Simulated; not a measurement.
# Simulated STM of Pt(110)-(1x3)-Fe surface alloy

Aim: Tersoff-Hamann images and vacuum spectra of Pt(110)-(1x3)-Fe surface alloy.

Calculated with an electronic-structure code; plane-wave DFT, PBE, built-in PAW, in the first sound run; inputs show where later runs differ.

**1. The structure**

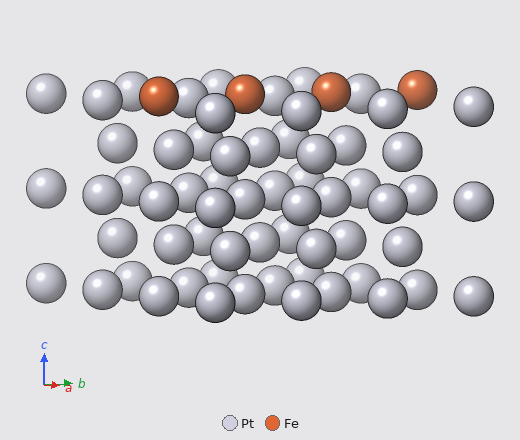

Start, viewed from the side, with the c axis up; platinum light grey, iron orange. 1×3×1 cells are drawn. Some periodic images of atoms are drawn too.

The cell holds 15 atoms: 14 Pt and 1 Fe. Cell: a = 11.760 Å, b = 2.772 Å, c = 22.844 Å, α = 90.0°, β = 90.0°, γ = 90.0°. Vacuum lies along c.

**2. Relaxing the slab**

The structure is relaxed first, because levels and dipoles at a surface follow the positions of the outer atoms.

Input file input.yaml:

```yaml
crystal:
  lattice:
    - [11.76, 0.0, 0.0]
    - [0.0, 2.7718585823, 0.0]
    - [0.0, 0.0, 22.8437171645]
  atoms:
    - { symbol: Pt, position: [0.0, 0.0, 0.3720935581] }
    - { symbol: Pt, position: [0.33333333, 0.0, 0.3720935581] }
    - { symbol: Pt, position: [0.66666667, 0.0, 0.3720935581] }
    - { symbol: Pt, position: [0.16666667, 0.5, 0.4327636006] }
    - { symbol: Pt, position: [0.5, 0.5, 0.4327636006] }
    - { symbol: Pt, position: [0.83333333, 0.5, 0.4327636006] }
    - { symbol: Pt, position: [0.0, 0.0, 0.4934336431] }
    - { symbol: Pt, position: [0.33333333, 0.0, 0.4934336431] }
    - { symbol: Pt, position: [0.66666667, 0.0, 0.4934336431] }
    - { symbol: Pt, position: [0.16666667, 0.5, 0.5541036856] }
    - { symbol: Pt, position: [0.5, 0.5, 0.5541036856] }
    - { symbol: Pt, position: [0.83333333, 0.5, 0.5541036856] }
    - { symbol: Pt, position: [0.0, 0.0, 0.6147737281] }
    - { symbol: Pt, position: [0.33333333, 0.0, 0.6147737281] }
    - { symbol: Fe, position: [0.66666667, 0.0, 0.6279064419], spin: 3.0 }
magnetization:
  spin_polarized: true
kpoints:
  mp_grid: { grid: [3, 10, 1] }
hamiltonian:
  xc: pbe
scf:
  occupations: { method: fermi_dirac, width: 0.1 }
  convergence: { dr2_threshold: 1.0e-08 }
efield:
  axis: 3
  dipole_correction: true
  ramp_position: 0.97
  ramp_width: 0.06
relax:
  f_tol: 0.015
  max_steps: 90
  constraints: [{ sites: [0, 1, 2, 3, 4, 5] }]
output:
  write_potential: true
  write_density: true
  volumetric_format: npy
```

On the command line:

```console
$ dft run input.yaml --threads 4 --pin off --max-ram 12288MiB --backend cpu --events-out ev --progress --plain --runs-dir out
```

Numbers of over 12 decimals in the logs are rounded to 6 here.

The program printed:

```text
Engine: dft, aarch64-unknown-linux-gnu
Pseudopotentials: kind: paw
Pseudopotential: Pt, paw, valence charge 18, recommended cutoff 420 eV (normal), Pt.paw
Pseudopotential: Fe, paw, valence charge 16, recommended cutoff 420 eV (normal), Fe.paw
Functional definition: PBE
  parameter kappa = 0.804
  parameter beta = 0.066725
  exchange = pbe_x(kappa = kappa, mu = beta*pi^2/3)
  correlation = pbe_c(beta = beta)
Crystal: 15 atoms, lattice volume = 744.638 Å³
Basis set: ecut = 420 eV, 14599 PW (Γ), exchange–correlation on 160×40×320 points (8 copies of the dense FFT grid, shifted against one another)
Bands: 163, of which v1, the nominal top of the filled ones, is band 134 counted from 1 (133 counted from 0)
Symmetry: 4 space group operations
k-points: 12 of 30
Non-local potential: Pt, projectors of the file, l = 0: 3, l = 1: 2, l = 2: 2, l = 3: 1
Non-local potential: Fe, projectors of the file, l = 0: 3, l = 1: 2, l = 2: 3, l = 3: 1
PAW form: soft (Blöchl's): semilocal exchange-correlation on the pseudo side does not see the compensation charge
PAW one-centre angular grid: Pt, 590 points (default); XC on 64 Gauss nodes
PAW one-centre angular grid: Fe, 590 points (default); XC on 64 Gauss nodes
Initial density: superposition of atomic densities (neutral atoms: chi_scale 0, normalization atom)
Starting moments: Σ|m| = 3 μB on 1 of 15 sites
Initial wavefunctions: pseudopotential atomic-orbital guess
Functional: x = pbe(κ = 0.804, μ = 0.219515), c = pbe(β = 0.066725)
SCF iter   1: F=—  HF=-179798.788795 eV  |F-HF|=—  |Δ(HF+E_count)|=         —  Δρ=2.73e-2 (↑2.73e-2 ↓2.64e-2)  dr2=2.75e1  dr2_m=2.28e-1  M=3.376 μB ∫|m|=3.555 μB  β_m=1.00  ethr=3.10e-3  p=-0.000 e·Å  D=-1.79e-6 V/Å  ΔV_dip=0.00 eV  dr2_dipole=7.42e-2  V_vac-E_F(+/−)=4.75/4.75 eV  ⟨swp⟩=7.5  Hψ=16219  notcnv=0  defer=114
Mixer restart at iter 1: flushing history
efield: sawtooth ramp at fractional position 0.9700 (set: `efield.ramp_position`, or a place that a band, a saddle search or an elastic batch's reference lends), width 0.0600; the density the first Hamiltonian is built on has a dipole p = -0.000 e·Å; the dipole correction subtracts the counter field D = -1.79e-6 V/Å, which shifts the + side's vacuum level by +0.00 eV against the − side's; the planar-averaged density in the ramp window peaks in size at 3.5e-6 e/Å³
preconditioner: auto → LDOS  [metal: Δε(μ)=0.005 eV  Ē_g=6.616 eV  σ=0.100 eV  W_gap=0.01  n_scr=126 (ndim 8)  ℏωp=16.6 eV  f_vac=0.616  D(μ)=25.19/eV (n_scr^D=170)]
spin=Collinear: LDOS preconditioning applied to the charge; magnetization (m = ρ↑ − ρ↓) channel mixes plain (no charge-response kernel on spin).
SCF iter   2: F=—  HF=-179795.252927 eV  |F-HF|=—  |Δ(HF+E_count)|=    3.54e0  Δρ=1.45e-2 (↑1.45e-2 ↓1.42e-2)  dr2=9.68e0  dr2_m=3.05e-2  M=3.604 μB ∫|m|=3.856 μB  β_m=0.43  ethr=3.10e-3  p=0.026 e·Å  D=6.21e-3 V/Å  ΔV_dip=-0.14 eV  dr2_dipole=3.29e-3  V_vac-E_F(+/−)=4.75/4.89 eV  ⟨swp⟩=2.0  Hψ=6659  notcnv=0  defer=234
density mixer auto → msr1: a metal under ldos (density of states about μ 2.40 of a free-electron gas's, 126 screened modes)
SCF iter   3: F=—  HF=-179794.529646 eV  |F-HF|=—  |Δ(HF+E_count)|=   7.23e-1  Δρ=4.62e-3 (↑4.62e-3 ↓4.56e-3)  dr2=1.38e0  dr2_m=8.50e-3  M=3.873 μB ∫|m|=4.192 μB  β_m=0.57  ethr=3.10e-3  p=0.066 e·Å  D=1.61e-2 V/Å  ΔV_dip=-0.37 eV  dr2_dipole=3.54e-2  V_vac-E_F(+/−)=4.77/5.14 eV  ⟨swp⟩=2.5  Hψ=5971  notcnv=0  defer=234
SCF iter   4: F=—  HF=-179794.626283 eV  |F-HF|=—  |Δ(HF+E_count)|=   9.66e-2  Δρ=1.90e-3 (↑1.82e-3 ↓1.90e-3)  dr2=3.86e-1  dr2_m=1.32e-3  M=3.954 μB ∫|m|=4.263 μB  β_m=0.60  ethr=5.16e-4  p=0.091 e·Å  D=2.22e-2 V/Å  ΔV_dip=-0.51 eV  dr2_dipole=1.44e-2  V_vac-E_F(+/−)=4.72/5.23 eV  ⟨swp⟩=2.2  Hψ=4862  notcnv=0  defer=266
SCF iter   5: F=—  HF=-179794.612977 eV  |F-HF|=—  |Δ(HF+E_count)|=   1.33e-2  Δρ=8.99e-4 (↑8.57e-4 ↓8.99e-4)  dr2=4.71e-2  dr2_m=4.82e-4  M=3.988 μB ∫|m|=4.286 μB  β_m=0.59  ethr=1.44e-4  p=0.111 e·Å  D=2.70e-2 V/Å  ΔV_dip=-0.62 eV  dr2_dipole=8.64e-4  V_vac-E_F(+/−)=4.70/5.32 eV  ⟨swp⟩=2.0  Hψ=5593  notcnv=0  defer=267
SCF iter   6: F=—  HF=-179794.615104 eV  |F-HF|=—  |Δ(HF+E_count)|=         —  Δρ=6.87e-4 (↑4.76e-4 ↓6.87e-4)  dr2=2.36e-2  dr2_m=1.12e-3  M=3.992 μB ∫|m|=4.283 μB  β_m=0.59  ethr=1.76e-5  p=0.115 e·Å  D=2.80e-2 V/Å  ΔV_dip=-0.64 eV  dr2_dipole=5.83e-4  V_vac-E_F(+/−)=4.69/5.33 eV  ⟨swp⟩=2.0  Hψ=5735  notcnv=0  defer=267
SCF iter   7: F=—  HF=-179794.614685 eV  |F-HF|=—  |Δ(HF+E_count)|=   4.19e-4  Δρ=3.19e-4 (↑2.69e-4 ↓3.19e-4)  dr2=8.76e-3  dr2_m=6.08e-5  M=4.015 μB ∫|m|=4.300 μB  β_m=0.63  ethr=8.80e-6  p=0.114 e·Å  D=2.78e-2 V/Å  ΔV_dip=-0.64 eV  dr2_dipole=1.49e-6  V_vac-E_F(+/−)=4.70/5.33 eV  ⟨swp⟩=1.3  Hψ=3945  notcnv=0  defer=267
SCF iter   8: F=—  HF=-179794.614609 eV  |F-HF|=—  |Δ(HF+E_count)|=   7.62e-5  Δρ=1.64e-4 (↑1.51e-4 ↓1.64e-4)  dr2=1.76e-3  dr2_m=2.70e-5  M=4.039 μB ∫|m|=4.318 μB  β_m=0.61  ethr=3.27e-6  p=0.116 e·Å  D=2.82e-2 V/Å  ΔV_dip=-0.64 eV  dr2_dipole=1.01e-5  V_vac-E_F(+/−)=4.70/5.35 eV  ⟨swp⟩=1.6  Hψ=4101  notcnv=0  defer=267
SCF iter   9: F=—  HF=-179794.614582 eV  |F-HF|=—  |Δ(HF+E_count)|=   2.71e-5  Δρ=8.22e-5 (↑7.61e-5 ↓8.22e-5)  dr2=2.09e-4  dr2_m=2.18e-5  M=4.060 μB ∫|m|=4.333 μB  β_m=0.73  ethr=6.58e-7  p=0.116 e·Å  D=2.82e-2 V/Å  ΔV_dip=-0.64 eV  dr2_dipole=1.75e-8  V_vac-E_F(+/−)=4.70/5.35 eV  ⟨swp⟩=2.0  Hψ=5547  notcnv=0  defer=267
SCF iter  10: F=—  HF=-179794.614620 eV  |F-HF|=—  |Δ(HF+E_count)|=   3.80e-5  Δρ=4.91e-5 (↑4.00e-5 ↓4.91e-5)  dr2=4.91e-5  dr2_m=7.36e-6  M=4.077 μB ∫|m|=4.345 μB  β_m=0.73  ethr=7.79e-8  p=0.116 e·Å  D=2.81e-2 V/Å  ΔV_dip=-0.64 eV  dr2_dipole=2.52e-7  V_vac-E_F(+/−)=4.71/5.35 eV  ⟨swp⟩=2.0  Hψ=6072  notcnv=0  defer=267
SCF iter  11: F=—  HF=-179794.614628 eV  |F-HF|=—  |Δ(HF+E_count)|=   8.53e-6  Δρ=3.24e-5 (↑3.24e-5 ↓3.22e-5)  dr2=2.05e-5  dr2_m=4.29e-6  M=4.088 μB ∫|m|=4.353 μB  β_m=0.71  ethr=1.83e-8  p=0.115 e·Å  D=2.80e-2 V/Å  ΔV_dip=-0.64 eV  dr2_dipole=3.93e-7  V_vac-E_F(+/−)=4.71/5.35 eV  ⟨swp⟩=2.0  Hψ=6916  notcnv=0  defer=267
SCF iter  12: F=—  HF=-179794.614633 eV  |F-HF|=—  |Δ(HF+E_count)|=   4.40e-6  Δρ=2.13e-5 (↑2.13e-5 ↓2.06e-5)  dr2=5.87e-6  dr2_m=2.44e-6  M=4.098 μB ∫|m|=4.361 μB  β_m=0.78  ethr=7.67e-9  p=0.115 e·Å  D=2.80e-2 V/Å  ΔV_dip=-0.64 eV  dr2_dipole=5.46e-11  V_vac-E_F(+/−)=4.71/5.35 eV  ⟨swp⟩=2.0  Hψ=6283  notcnv=0  defer=267
[...]
SCF iter   5: F=—  HF=-179795.987434 eV  |F-HF|=—  |Δ(HF+E_count)|=   6.41e-6  Δρ=1.42e-5 (↑1.42e-5 ↓1.04e-5)  dr2=8.57e-6  dr2_m=2.29e-7  M=4.465 μB ∫|m|=4.751 μB  β_m=0.56  ethr=7.71e-9  p=0.085 e·Å  D=2.07e-2 V/Å  ΔV_dip=-0.47 eV  dr2_dipole=2.22e-8  V_vac-E_F(+/−)=4.83/5.30 eV  ⟨swp⟩=2.7  Hψ=7279  notcnv=0  defer=273
SCF iter   6: F=—  HF=-179795.987433 eV  |F-HF|=—  |Δ(HF+E_count)|=   4.08e-7  Δρ=5.13e-6 (↑5.13e-6 ↓4.48e-6)  dr2=4.22e-7  dr2_m=6.56e-8  M=4.465 μB ∫|m|=4.751 μB  β_m=0.72  ethr=3.20e-9  p=0.085 e·Å  D=2.07e-2 V/Å  ΔV_dip=-0.47 eV  dr2_dipole=2.54e-11  V_vac-E_F(+/−)=4.83/5.30 eV  ⟨swp⟩=2.5  Hψ=6979  notcnv=0  defer=273
SCF iter   7: F=—  HF=-179795.987434 eV  |F-HF|=—  |Δ(HF+E_count)|=   6.05e-7  Δρ=2.47e-6 (↑2.07e-6 ↓2.47e-6)  dr2=1.91e-7  dr2_m=1.39e-8  M=4.465 μB ∫|m|=4.751 μB  β_m=0.70  ethr=1.58e-10  p=0.085 e·Å  D=2.07e-2 V/Å  ΔV_dip=-0.47 eV  dr2_dipole=1.13e-9  V_vac-E_F(+/−)=4.83/5.30 eV  ⟨swp⟩=3.0  Hψ=7986  notcnv=0  defer=273
SCF iter   8: F=—  HF=-179795.987434 eV  |F-HF|=—  |Δ(HF+E_count)|=   1.90e-7  Δρ=1.23e-6 (↑1.04e-6 ↓1.23e-6)  dr2=3.27e-8  dr2_m=4.07e-9  M=4.466 μB ∫|m|=4.751 μB  β_m=0.72  ethr=7.13e-11  p=0.085 e·Å  D=2.07e-2 V/Å  ΔV_dip=-0.47 eV  dr2_dipole=1.41e-9  V_vac-E_F(+/−)=4.83/5.30 eV  ⟨swp⟩=2.0  Hψ=5767  notcnv=0  defer=273
SCF iter   9: F=—  HF=-179795.987434 eV  |F-HF|=—  |Δ(HF+E_count)|=   4.69e-8  Δρ=6.71e-7 (↑6.71e-7 ↓6.53e-7)  dr2=1.31e-8  dr2_m=1.48e-9  M=4.466 μB ∫|m|=4.751 μB  β_m=0.65  ethr=1.22e-11  p=0.085 e·Å  D=2.07e-2 V/Å  ΔV_dip=-0.47 eV  dr2_dipole=5.98e-10  V_vac-E_F(+/−)=4.83/5.30 eV  ⟨swp⟩=2.5  Hψ=7274  notcnv=0  defer=273
SCF iter  10: F=—  HF=-179795.987434 eV  |F-HF|=—  |Δ(HF+E_count)|=   7.39e-9  Δρ=4.14e-7 (↑4.14e-7 ↓3.60e-7)  dr2=1.31e-9  dr2_m=8.55e-10  M=4.466 μB ∫|m|=4.752 μB  β_m=0.82  ethr=4.87e-12  p=0.085 e·Å  D=2.07e-2 V/Å  ΔV_dip=-0.47 eV  dr2_dipole=1.09e-10  V_vac-E_F(+/−)=4.83/5.30 eV  ⟨swp⟩=2.2  Hψ=6903  notcnv=0  defer=273
SCF iter  11: F=-179795.987434 eV  HF=-179795.987434 eV  |F-HF|=3.49e-9  |Δ(HF+E_count)|=   8.53e-9  Δρ=4.15e-7 (↑2.76e-7 ↓4.15e-7)  dr2=4.94e-9  dr2_m=4.66e-10  M=4.466 μB ∫|m|=4.752 μB  ethr=1.00e-12  p=0.085 e·Å  D=2.07e-2 V/Å  ΔV_dip=-0.47 eV  dr2_dipole=4.83e-10  V_vac-E_F(+/−)=4.83/5.30 eV  ⟨swp⟩=5.8  Hψ=24064  notcnv=0
SCF 5 converged in 11 iterations: F = -179795.987434 eV  dr2 = 4.94e-9
relax step   5: F+E_penalty+E_count = -179795.98743423 eV  Δ(F+E_penalty+E_count) = -4.712e-4 eV  max|allowed force component| = 5.643e-3 eV/Å  Δτ_max = 0.0159 Å  (11 SCF iters, accepted)
NSCF: frozen V_eff on 12 k-points
the band table was solved once a step of the walk had ended and its energy, with any forces and stress, was formed, with the checks that follow a solve (18429 applications of the Hamiltonian). They found nothing against the state; the energy, forces and stress were not computed again (output.eigenvalues in the input reference)
WARN: The output density's exchange-correlation potential varies sharply where the density is thin. Do not read a vacuum level from v_tot or v_xc, or from such a field of the output density. On a cell that repeats whose density bears no net charge and no dipole along the vacuum's axis use v_es (v_loc + v_h of the components); under efield.dipole_correction with no amplitude use v_es + v_field, which holds any externa [...]
SCF converged after 11 iterations
Magnetization: 4.4660 μB (136.2330 up, 131.7670 down)
Absolute magnetization: 4.7535 μB (∫|ρ↑−ρ↓|, with the PAW one-centre terms)
Spin contamination: 1.0325 ħ² per cell (⟨S²⟩ above its minimum at these occupations)
Per-site moments (μB) at R_I (Å): [(0.020735, 1.143392), (0.020735, 1.143392), (0.033450, 1.143392), (-0.033935, 1.143392), (0.040013, 1.143392), (0.040013, 1.143392), (0.027071, 1.120572), (0.027071, 1.120572), (0.186188, 1.065466), (0.030716, 1.114068), (0.250830, 1.043592), (0.250830, 1.043592), (0.091079, 1.106670), (0.091079, 1.106670), (3.189013, 1.043592)]
Free energy (F): -179795.987434 eV
Harris-Foulkes:  -179795.987434 eV  (|F-HF|=3.49e-9)
Internal energy: -179795.151236 eV  (E = F + TS)
E sigma→0 (E₀):  -179795.569335 eV
Entropy (-TS):   -0.836198 eV (-55.747 meV/atom)
Fermi energy:    3.348367 eV
Dipole field:    D = 0.020679 V/Å  (p = 0.085098 e·Å, saw-weighted, corrected)
Work function:   Φ+ = 4.8269 eV   Φ− = 5.2993 eV
Levels:          The Fermi level and band energies are counted from a zero that moves with the ramp; work functions are not
--- Per-component energies (eV) ---
  E_band       = -7199.994192
  E_kinetic    = 9256.251459
  E_local      = -392081.324053  (includes V_loc(G=0)·N_el)
  E_nonlocal   = 3029.262260
  E_hartree    = 190655.845546
  E_xc         = -3767.322092
  E_vxc        = -4369.751776  (∫ρ·V_xc dr)
  E_paw        = -133727.684674  (= ΣΔE_a)
  E_vpaw       = -4346.828188  (= ΣTr[D̂ρ^β])
  E_aug_tail   = 0.003610  (compensation charges beyond the density's cutoff)
  E_efield     = 0.000880  (sawtooth field / dipole correction)
  E_vefield    = 0.701030  (∫n·V_field dr)
  E_ewald      = 146839.815829
  E_smearing   = -0.836198  (= −TS)
  E_closure    = -0.000000  (closes the sum)
  Σ components = -179795.987434   (vs F -179795.987434, Δ=0.00e0)
--- Forces (eV/Å), atoms counted from 1 ---
  atom   1  Pt     0.03810023     0.00000000     0.72626206
  atom   2  Pt    -0.03810023     0.00000000     0.72626206
  atom   3  Pt     0.00000000     0.00000000     0.52196153
  atom   4  Pt     0.00000000     0.00000000    -0.92160922
  atom   5  Pt     0.21423882     0.00000000    -0.53452911
  atom   6  Pt    -0.21423882     0.00000000    -0.53452911
  atom   7  Pt     0.00042823     0.00000000    -0.00200279
  atom   8  Pt    -0.00042823     0.00000000    -0.00200279
  atom   9  Pt     0.00000000     0.00000000     0.00374372
  atom  10  Pt     0.00000000     0.00000000     0.00564254
  atom  11  Pt     0.00061952     0.00000000    -0.00211359
  atom  12  Pt    -0.00061952     0.00000000    -0.00211359
  atom  13  Pt     0.00275596     0.00000000     0.00486342
  atom  14  Pt    -0.00275596     0.00000000     0.00486342
  atom  15  Fe     0.00000000     0.00000000     0.00530081
  max |Σ_I F_I| component: 6.43e-7 eV/Å
--- Band table (eV; the first three rows and the last of 24) ---
  k-point 0 ↑: bands = [... 130 lower, 2.7845, 2.8615, 2.9740, 3.0758, 3.1624, 3.2068, 3.2619, 3.2758, ... 25 higher]
  k-point 1 ↑: bands = [... 130 lower, 2.6893, 2.7961, 2.8176, 2.8560, 3.0401, 3.1065, 3.1316, 3.1627, ... 25 higher]
  k-point 2 ↑: bands = [... 130 lower, 2.6989, 2.7087, 2.7513, 2.7551, 2.7897, 3.0192, 3.1436, 3.2397, ... 25 higher]
  k-point 11 ↓: bands = [... 130 lower, 3.6892, 3.9688, 4.0590, 4.1077, 4.3808, 4.6931, 5.0617, 5.3313, ... 25 higher]
--- Relaxed structure (5 steps of the walk, 5 accepted, 0 SCFs on fresh bases) ---
  F+E_penalty+E_count = -179795.98743423 eV   max|allowed force component| = 5.643e-3 eV/Å
  atoms:
    - { symbol: Pt, position: [1.6666666713405223e-9, 0.0, 0.372094] }
    - { symbol: Pt, position: [0.333333, 0.0, 0.372094] }
    - { symbol: Pt, position: [0.666667, 0.0, 0.372094] }
    - { symbol: Pt, position: [0.166667, 0.500000, 0.432764] }
    - { symbol: Pt, position: [0.500000, 0.500000, 0.432764] }
    - { symbol: Pt, position: [0.833333, 0.500000, 0.432764] }
    - { symbol: Pt, position: [-0.000678088, 0.0, 0.494468] }
    - { symbol: Pt, position: [0.334011, 0.0, 0.494468] }
    - { symbol: Pt, position: [0.666667, 0.0, 0.496724] }
    - { symbol: Pt, position: [0.166667, 0.500000, 0.561858] }
    - { symbol: Pt, position: [0.508421, 0.500000, 0.565659] }
    - { symbol: Pt, position: [0.824912, 0.500000, 0.565659] }
    - { symbol: Pt, position: [-0.00314935, 0.0, 0.613380] }
    - { symbol: Pt, position: [0.336483, 0.0, 0.613380] }
    - { symbol: Fe, position: [0.666667, 0.0, 0.609794] }
```

Run time: 14 min. Hardware: 4 threads of Arm Neoverse V1, shared host; peak memory 3.5 GiB; 57 min of CPU time.

The steps of the relaxation:

```
step  energy less that of the first step (eV)  largest force component (eV/Å)
   1                                   0.0000                          2.1455
   2                                  -1.0275                          1.5237
   3                                  -1.3521                          0.3350
   4                                  -1.3723                          0.0584
   5                                  -1.3728                          0.0056
```

Forces are held to the 4 operations that the run works with; a distortion that breaks them can't arise in this run.

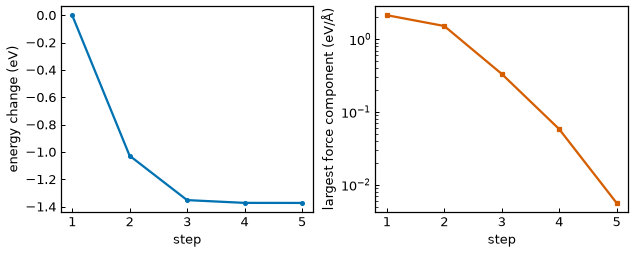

Energy and largest force along the relaxation.

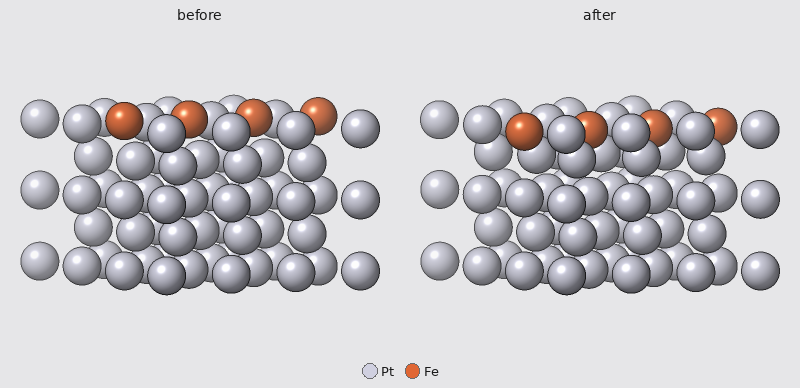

Before and after, at one scale.

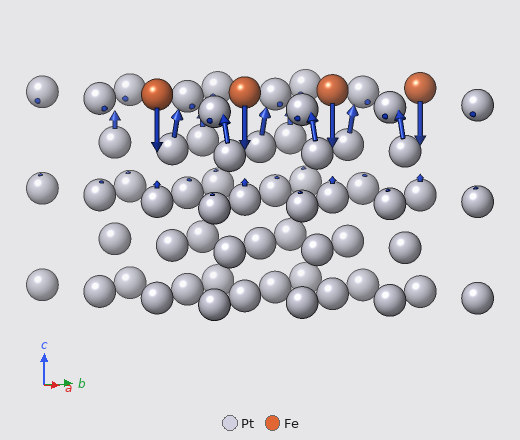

Displacements in the relaxation, exaggerated; the longest in the cell stands for 0.41 Å. 1×3×1 cells are drawn. Some periodic images of atoms are drawn too.

The atoms that moved most (Å):

| atom | dx | dy | dz | length |
| --- | --- | --- | --- | --- |
| Fe15 | 0.000 | 0.000 | -0.414 | 0.414 |
| Pt11 | 0.099 | 0.000 | 0.264 | 0.282 |
| Pt12 | -0.099 | 0.000 | 0.264 | 0.282 |
| Pt10 | 0.000 | 0.000 | 0.177 | 0.177 |
| Pt9 | 0.000 | 0.000 | 0.075 | 0.075 |
| Pt14 | 0.037 | 0.000 | -0.032 | 0.049 |
| Pt13 | -0.037 | 0.000 | -0.032 | 0.049 |
| Pt8 | 0.008 | 0.000 | 0.024 | 0.025 |

This step gave:

```
energy at zero smearing        : -179795.5693 eV
total moment                   : 4.466 μB
work function, upper face      : 4.827 eV
work function, lower face      : 5.299 eV
dipole along the normal        : 0.08510 e·Å
step between the vacuum levels : -0.4724 eV
```

Site moment by atom:

| atom | site moment (μB) |
| --- | --- |
| Pt1 | 0.02 |
| Pt2 | 0.02 |
| Pt3 | 0.03 |
| Pt4 | -0.03 |
| Pt5 | 0.04 |
| Pt6 | 0.04 |
| Pt7 | 0.03 |
| Pt8 | 0.03 |
| Pt9 | 0.19 |
| Pt10 | 0.03 |
| Pt11 | 0.25 |
| Pt12 | 0.25 |
| Pt13 | 0.09 |
| Pt14 | 0.09 |
| Fe15 | 3.19 |

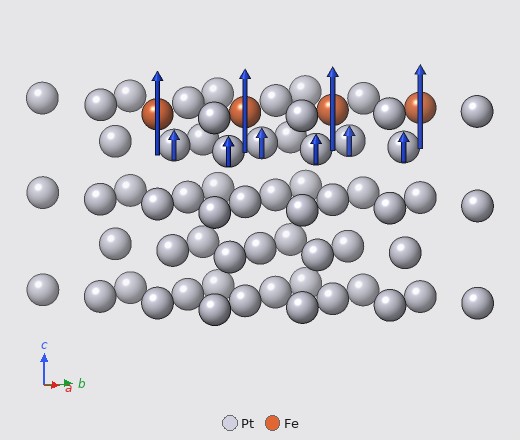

Site moment as arrows, the longest 3.19 μB. Up and down stand for the sign. Arrows give size and sign along the axis of quantisation, drawn up and down the page. Each arrow also spans its atom, so small moments look longer than they are. 1×3×1 cells are drawn. Some periodic images of atoms are drawn too.

The relaxation took 5 steps and lowered the energy by 1.4 eV; the largest force on the free atoms ends at 0.0056 eV/Å.

The work function of the upper face is 4.83 eV.

(Continued in part 2 of 3.)

[Logs are printed without paths, hosts, clocks, repeated set-up lines and the standing remarks that a program may print on its own settings, such as how far it seeks lower states.]

[Hosts, paths, dates, database ids (printed as entryN), source tags and the programs' standing remarks are cut or masked in the printed files.]
